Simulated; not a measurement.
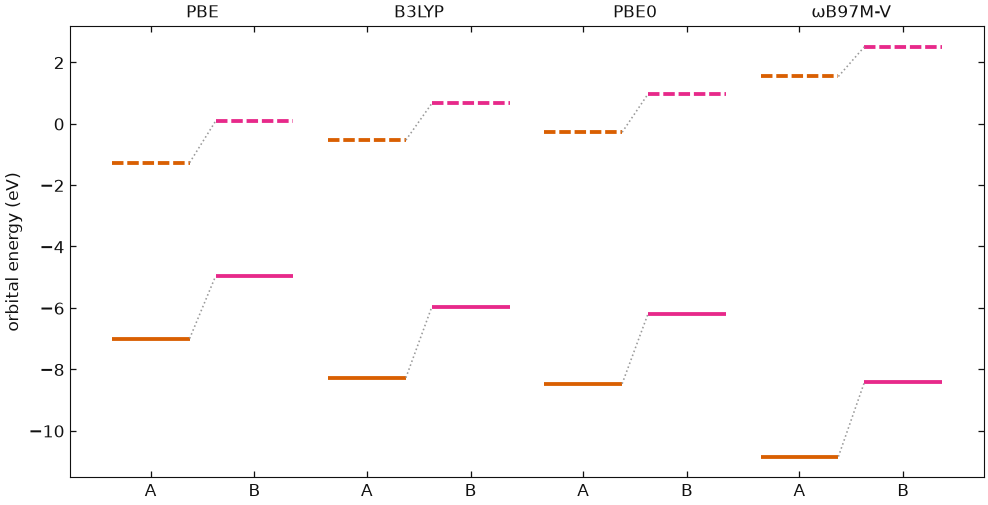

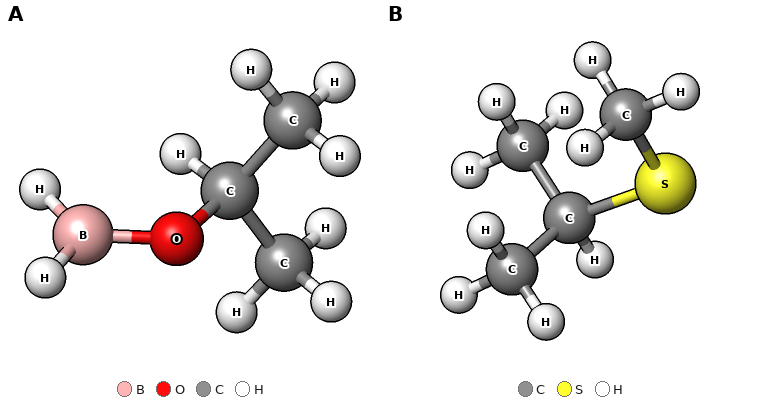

One change: A, C₃H₉BO (SMILES BOC(C)C), becomes B, C₄H₁₀S (SMILES CSC(C)C). BH₂O (bound through O) on C is replaced by CH₃S (bound through S). HOMO (solid) and LUMO (dashed) computed in def2-TZVPP at PBE0-D4/def2-TZVP geometries, both minima by their frequencies, gas phase. Empty levels above zero depend strongly on the basis.

**What does the change do to HOMO and LUMO?**

PBE: the HOMO rises by 2.03 eV, the LUMO rises by 1.35 eV, and the separation goes from 5.73 to 5.05 eV. B3LYP: the HOMO rises by 2.31 eV, the LUMO rises by 1.19 eV, and the separation goes from 7.74 to 6.63 eV. PBE0: the HOMO rises by 2.28 eV, the LUMO rises by 1.25 eV, and the separation goes from 8.19 to 7.16 eV. ωB97M-V: the HOMO rises by 2.42 eV, the LUMO rises by 0.97 eV, and the separation goes from 12.38 to 10.93 eV.

**Do the functionals agree on the effect?**

They agree on the direction for both levels; the HOMO shift lies between 2.03 and 2.42 eV and the LUMO shift between 0.97 and 1.35 eV, while the separations themselves differ by up to 6.7 eV between functionals.

Caveats: one conformer of each flexible molecule.
